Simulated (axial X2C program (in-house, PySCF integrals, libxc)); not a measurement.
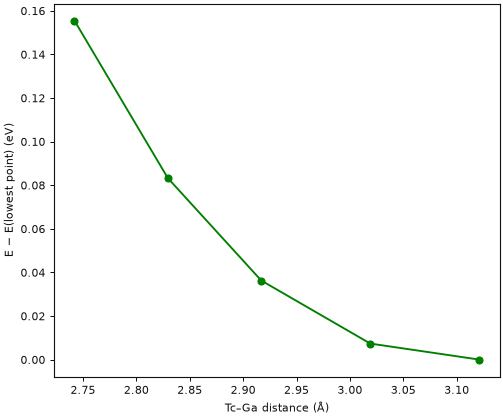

*Energy at 5 bond lengths, for one set of occupations held fixed; the line joins the points.*

The lowest point is at 3.12 Å, the end of the range, so no minimum is bracketed. The lowest point lies 1.26 eV below Tc + Ga⁺.

# Run report: TcGa⁺, relativistic diatomic calculation

- system: TcGa⁺, single determinant with M_S = 5/2 and |Λ| = 0.
- method: B97-3, spin-free X2C-1e, Tc dyall-v3z, Ga dyall-v3z (cores contracted) (axial X2C program (in-house, PySCF integrals, libxc))

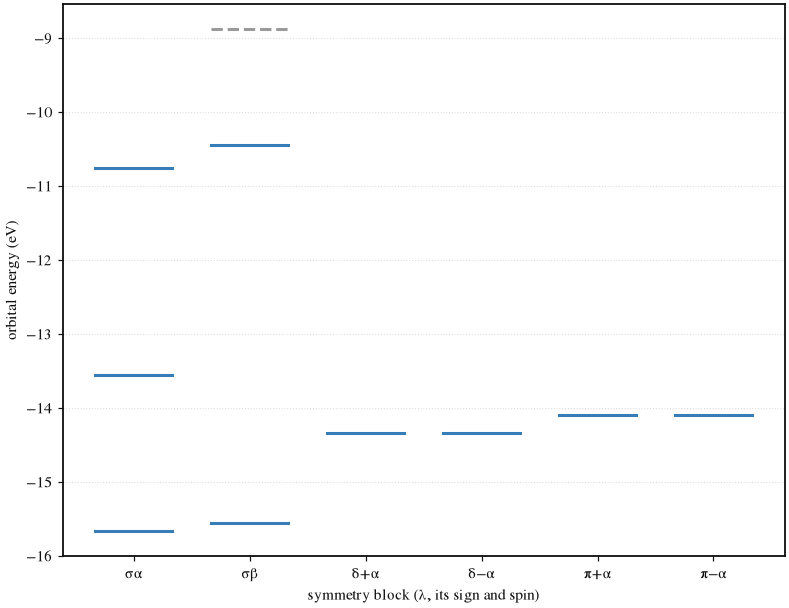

*Orbital energies near the frontier at 2.92 Å, filled (solid) and empty (dashed); a label such as π−α means λ = −1 and α spin.*

The highest filled orbital (σβ; 36 % Ga p, 27 % Tc d) lies at −10.45 eV, the lowest empty one (σβ; 56 % Tc d, 38 % Tc s) at −8.89 eV.

Input and output of the run follow.

**Input**
```
{"zs": [43, 31], "q": 1, "bas": ["dyall-v3z", "dyall-v3z"], "levels": ["PBE0", "HF", "B97-3", "M06"], "cc": false, "r0": 2.52, "npts": 10, "nst": 2, "ntry": 6}
```

The line is the task of a batch: nuclear charges, charge, bases, the levels to run, a first guess of the distance and further settings. This report covers B97-3 without spin-orbit coupling. The log is that of the reference distance 2.917 Å.

The run was one of a batch that the task file lists, launched with:
```bash
python <driver script> task.json out
```

**The program's output**
```
spin-free X2C-1e  B97-3
basis functions 205  fitting functions 1192  grid points 5804
iter        total energy     max residual
   1      -6228.568771359     3.76e-02
   2      -6228.569813705     4.78e-03
   3      -6228.569885602     1.13e-02
   4      -6228.570073447     1.22e-03
   5      -6228.570080526     1.81e-03
   6      -6228.570105127     4.84e-04
   7      -6228.570109437     1.81e-04
   8      -6228.570110284     1.73e-04
   9      -6228.570110752     1.20e-04
  10      -6228.570112018     1.88e-04
  11      -6228.570114623     3.00e-04
  12      -6228.570122182     5.19e-04
  13      -6228.570153041     1.08e-03
  14      -6228.570312952     2.50e-03
  15      -6228.570628984     5.94e-03
  16      -6228.570954088     1.01e-02
  17      -6228.571645173     1.04e-02
  18      -6228.572518456     3.46e-03
  19      -6228.572655772     6.40e-04
  20      -6228.572662184     1.85e-04
  21      -6228.572663081     8.81e-05
  22      -6228.572663199     3.20e-05
  23      -6228.572663211     3.63e-06
  24      -6228.572663212     1.45e-06
converged
one-electron -9084.02625692  Coulomb 2818.82760462  exact exchange -54.32538563  xc functional -150.87009328  nuclear repulsion 241.82146800
```

**The points of the curve**

| R (Å) | E (hartree) | dipole (D; origin at the first atom, positive when the second is positive) | highest filled (eV) | lowest empty (eV) |
| --- | --- | --- | --- | --- |
| 2.742 | −6228.568282 | 5.28 | −10.57 | −9.60 |
| 2.829 | −6228.570937 | 5.66 | −10.51 | −9.18 |
| 2.917 | −6228.572663 | 6.06 | −10.45 | −8.89 |
| 3.019 | −6228.573726 | 6.54 | −10.37 | −8.63 |
| 3.121 | −6228.573996 | 7.03 | −10.28 | −8.42 |

**Results in brief**

| quantity | value |
| --- | --- |
| outcome | converged |
| largest ⟨S²⟩ along the curve | 8.80 |
| hardware | 1 thread of Arm Neoverse N1, 60 GiB of memory available, shared host |
| wall time | 16 s |
| peak memory | 0.46 GiB |

**Notes**

Limits: 5 of the 10 points asked for were kept.
